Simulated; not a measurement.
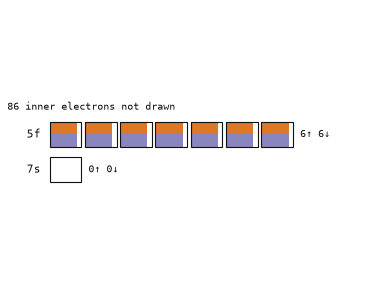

Fig. 1: The outer shells as the input fills them: a box for each of the 2l + 1 orbitals, shaded by the share of the shell that is filled, up spin in the upper half and down spin in the lower, with the electron count at the right.

Fm²⁺: atomic calculation

System: the fermium ion Fm²⁺ in the configuration [Rn] 5f12 (both spins equally filled).
Method: scalar-relativistic Kohn-Sham, SCAN, spin-polarised, spherical densities, finite nucleus (the in-house radial solver).

## Input
```
Z 100
configuration [Rn] 5f6 5f6 7s0 7s0
relativity scalar-relativistic
functional scan,scan
spin polarised
nucleus finite rms 5.8852 fm
c 137.035999084
```

Energies in input and log are in hartree, lengths in bohr (the nuclear radius in fm).

## Output
```
1s      1   1.0000       -5244.85713515
2s      1   1.0000       -1015.39453649
2p      1   3.0000        -816.12582226
3s      1   1.0000        -264.03673523
3p      1   3.0000        -209.59408522
3d      1   5.0000        -168.17997342
4s      1   1.0000         -71.11040322
4p      1   3.0000         -53.34387847
4d      1   5.0000         -37.48842805
4f      1   7.0000         -21.50313949
5s      1   1.0000         -16.74153234
5p      1   3.0000         -11.06675592
5d      1   5.0000          -5.62885094
5f      1   6.0000          -0.72615735
6s      1   1.0000          -2.73142824
6p      1   3.0000          -1.46718421
7s      1   0.0000          -0.55661855
1s      2   1.0000       -5244.85713515
2s      2   1.0000       -1015.39453649
2p      2   3.0000        -816.12582226
3s      2   1.0000        -264.03673523
3p      2   3.0000        -209.59408522
3d      2   5.0000        -168.17997342
4s      2   1.0000         -71.11040322
4p      2   3.0000         -53.34387847
4d      2   5.0000         -37.48842805
4f      2   7.0000         -21.50313949
5s      2   1.0000         -16.74153234
5p      2   3.0000         -11.06675592
5d      2   5.0000          -5.62885094
5f      2   6.0000          -0.72615735
6s      2   1.0000          -2.73142824
6p      2   3.0000          -1.46718421
7s      2   0.0000          -0.55661855
Etot -34697.153936396586
Ekin 42396.533261615696
Encl -89254.22559664819
Eh 12712.052107618343
Exc -551.5137089824347
err 8.204992379279677e-07
it 13
```

## Orbitals

| orbital | occupation | energy (eV) | ⟨r⟩ (bohr) | outer maximum (bohr) |
| --- | --- | --- | --- | --- |
| 1s up | 1 | −142719.8 | 0.01200 | 0.00692 |
| 1s down | 1 | −142719.8 | 0.01200 | 0.00692 |
| 2s up | 1 | −27630.3 | 0.05030 | 0.0422 |
| 2s down | 1 | −27630.3 | 0.05030 | 0.0422 |
| 2p up | 3 | −22207.9 | 0.04810 | 0.0371 |
| 2p down | 3 | −22207.9 | 0.04810 | 0.0371 |
| 3s up | 1 | −7184.8 | 0.1300 | 0.120 |
| 3s down | 1 | −7184.8 | 0.1300 | 0.120 |
| 3p up | 3 | −5703.3 | 0.1363 | 0.125 |
| 3p down | 3 | −5703.3 | 0.1363 | 0.125 |
| 3d up | 5 | −4576.4 | 0.1247 | 0.103 |
| 3d down | 5 | −4576.4 | 0.1247 | 0.103 |
| 4s up | 1 | −1935.0 | 0.2793 | 0.267 |
| 4s down | 1 | −1935.0 | 0.2793 | 0.267 |
| 4p up | 3 | −1451.6 | 0.3044 | 0.289 |
| 4p down | 3 | −1451.6 | 0.3044 | 0.289 |
| 4d down | 5 | −1020.1 | 0.3148 | 0.292 |
| 4d up | 5 | −1020.1 | 0.3148 | 0.292 |
| 4f down | 7 | −585.130 | 0.3048 | 0.250 |
| 4f up | 7 | −585.130 | 0.3048 | 0.250 |
| 5s down | 1 | −455.560 | 0.5677 | 0.543 |
| 5s up | 1 | −455.560 | 0.5677 | 0.543 |
| 5p up | 3 | −301.142 | 0.6426 | 0.609 |
| 5p down | 3 | −301.142 | 0.6426 | 0.609 |
| 5d up | 5 | −153.169 | 0.7417 | 0.677 |
| 5d down | 5 | −153.169 | 0.7417 | 0.677 |
| 6s down | 1 | −74.326 | 1.261 | 1.14 |
| 6s up | 1 | −74.326 | 1.261 | 1.14 |
| 6p up | 3 | −39.924 | 1.603 | 1.40 |
| 6p down | 3 | −39.924 | 1.603 | 1.40 |
| 5f up | 6 | −19.760 | 1.107 | 0.827 |
| 5f down | 6 | −19.760 | 1.107 | 0.827 |

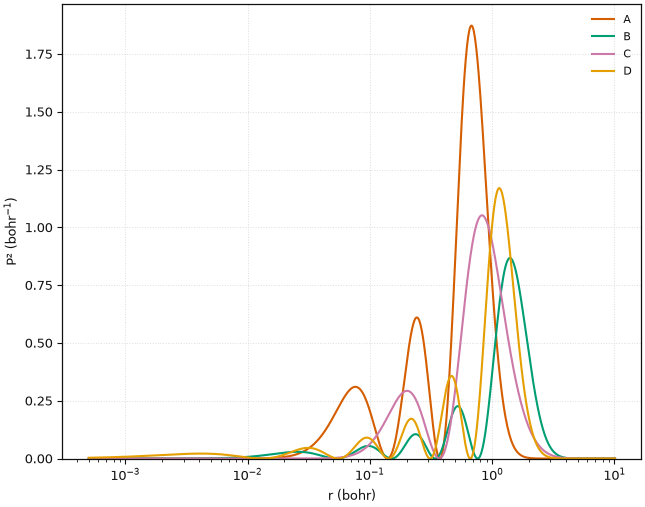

Fig. 2: The radial probability densities P² of 5d, 5f, 6s and 6p. A is 5d; B is 6p; C is 5f; D is 6s. 5d: outer maximum at 0.677 bohr, ⟨r⟩ = 0.742 bohr, 2 nodes, eigenvalue −153.2 eV; 5f: outer maximum at 0.827 bohr, ⟨r⟩ = 1.11 bohr, 1 node, eigenvalue −19.8 eV; 6s: outer maximum at 1.14 bohr, ⟨r⟩ = 1.26 bohr, 5 nodes, eigenvalue −74.3 eV; 6p: outer maximum at 1.40 bohr, ⟨r⟩ = 1.60 bohr, 4 nodes, eigenvalue −39.9 eV.

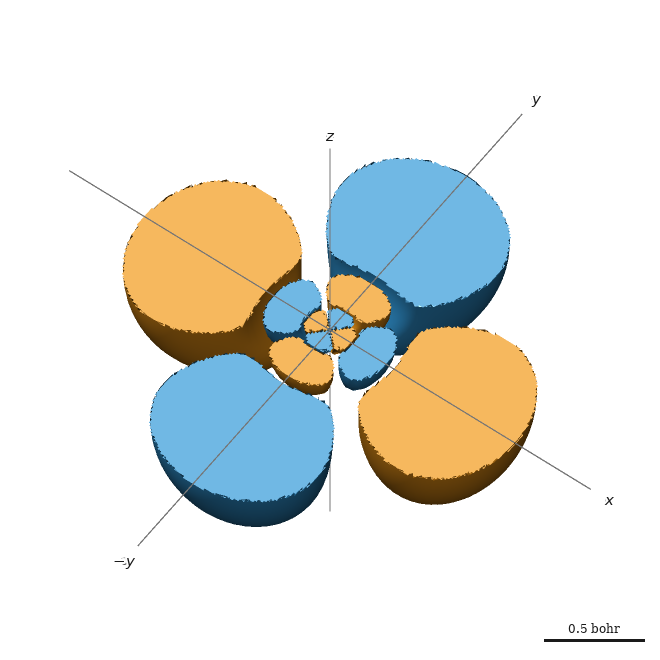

Fig. 3: The 5d(x²−y²) orbital. The radial function comes from the spherical calculation and is multiplied by a real spherical harmonic; the overall sign is chosen so that the largest lobe of P(r) is positive; at the scalar-relativistic level it is the large component. The surface of constant |ψ| that holds about 85 % of the electron is drawn, orange where ψ is positive and blue where it is negative, with the half in front of the xy plane cut away and the cut face painted. It has two nodal planes at 45° to x and y and 2 radial nodes, at r = 0.140 and 0.373 bohr. The outermost maximum of P² lies at 0.677 bohr, ⟨r⟩ = 0.742 bohr, 90 % of the charge lies within 1.08 bohr, and the eigenvalue is −153.2 eV, with 10 electrons in the shell.

## Summary

| quantity | value |
| --- | --- |
| outcome | converged |
| total energy | −34697.1539 hartree |
| kinetic energy | 42396.5333 hartree |
| electron–nucleus energy | −89254.2256 hartree |
| Hartree energy | 12712.0521 hartree |
| exchange–correlation energy | −551.513709 hartree |
| radius at density 0.001 e/bohr³ | 3.49 bohr |
| SCF iterations | 13 |
| hardware | 1 CPU thread, shared host |

Timing: the run behind this needed 0.42 s of wall time on one thread (processor not recorded).
